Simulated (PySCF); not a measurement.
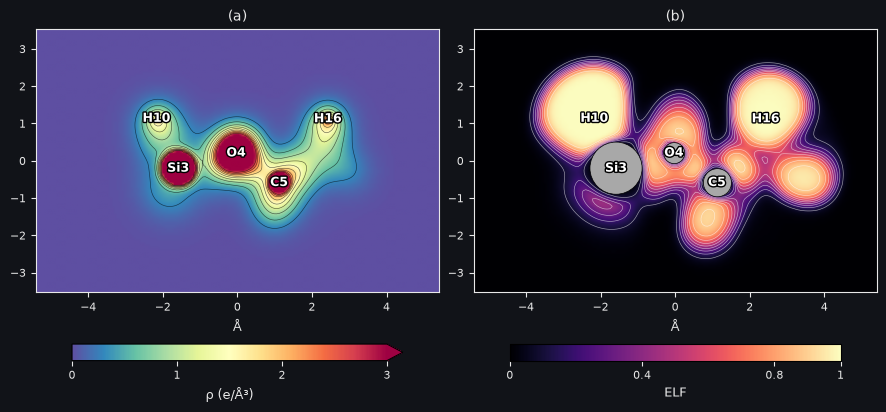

The picture shows: C4H11NOSi. (a) electron density; (b) ELF on the plane of atoms Si3, O4 and C5. Grey discs cover the atomic cores in the ELF map.

Geometry: GFN2-xTB.

Method: PBE0/def2-SVPD, SCF density, gas phase (PySCF).

```
atom    x (Å)    y (Å)    z (Å)
   C   3.3715  -0.4754  -0.2150
   N   2.2133  -0.2951   0.2060
  Si   1.2207   1.1030   0.4553
   O  -0.2109   0.9144  -0.2613
   C  -1.2295  -0.0301  -0.0542
   C  -0.9338  -1.3077  -0.8337
   C  -2.5501   0.6025  -0.4854
   H   3.7808  -1.4836  -0.2446
   H   4.0398   0.3170  -0.5682
   H   1.6115   2.3610  -0.1672
   H   1.1379   1.1318   1.9178
   H  -1.2795  -0.2704   1.0176
   H   0.0164  -1.7209  -0.5063
   H  -0.8684  -1.0847  -1.8960
   H  -1.7215  -2.0384  -0.6706
   H  -2.5095   0.8572  -1.5415
   H  -3.3720  -0.0870  -0.3137
   H  -2.7255   1.5128   0.0826
```

Question: Interpret the plot.

Answer: Atoms in the plane: Si, O, C and H.
C–O (1.40 Å): ρ at the midpoint is about 2.1 e/Å³, with its minimum of 1.7 e/Å³ about 0.5 Å from C; the ELF peaks at about 0.90 between the atoms; a shared but strongly polarised pair.
Si–O (1.61 Å): ρ is about 1.2 e/Å³ halfway; the ELF peaks at about 0.85 between the atoms: a polar covalent bond.
Si–H (1.46 Å): the density is about 0.81 e/Å³ at the midpoint; the ELF climbs to about 1 towards the hydrogen, as it does in any bond to H.
The ELF also peaks beside O4, away from the bonds: lone-pair regions.

The TDDFT PBE0/def2-SVPD run behind this (18 atoms in its input) needed 99 s on one thread of Arm Neoverse N1, with a peak memory of 0.88 GiB. The host was shared with other jobs.
